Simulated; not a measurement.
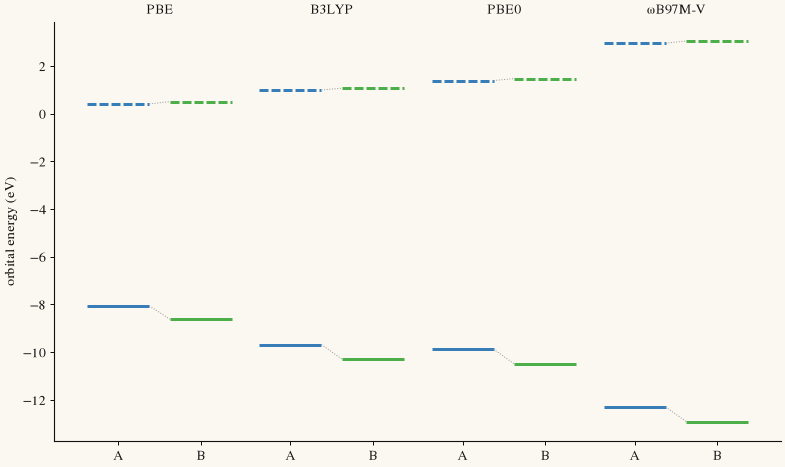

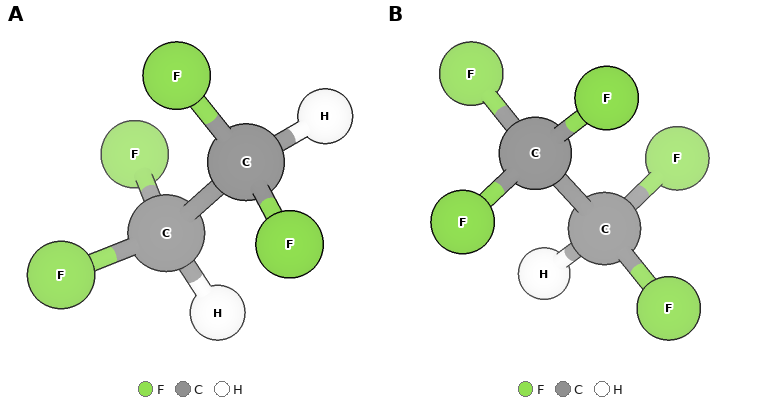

One change: A, C₂H₂F₄ (SMILES FC(F)C(F)F), becomes B, C₂HF₅ (SMILES FC(F)C(F)(F)F). H on C is replaced by F. HOMO (solid) and LUMO (dashed) computed in def2-TZVPP at PBE0-D4/def2-TZVP geometries, both minima by their frequencies, gas phase. Empty levels above zero depend strongly on the basis.

What does the change do to HOMO and LUMO?

Answer. PBE: the HOMO falls by 0.56 eV, the LUMO rises by 0.10 eV, and the separation goes from 8.47 to 9.13 eV. B3LYP: the HOMO falls by 0.61 eV, the LUMO rises by 0.08 eV, and the separation goes from 10.67 to 11.37 eV. PBE0: the HOMO falls by 0.62 eV, the LUMO rises by 0.08 eV, and the separation goes from 11.26 to 11.96 eV. ωB97M-V: the HOMO falls by 0.62 eV, the LUMO rises by 0.09 eV, and the separation goes from 15.26 to 15.96 eV.

Do the functionals agree on the effect?

Answer. They agree on the direction for both levels; the HOMO shift lies between −0.62 and −0.56 eV and the LUMO shift between 0.08 and 0.10 eV, while the separations themselves differ by up to 6.8 eV between functionals.

Caveats: one conformer of each flexible molecule.
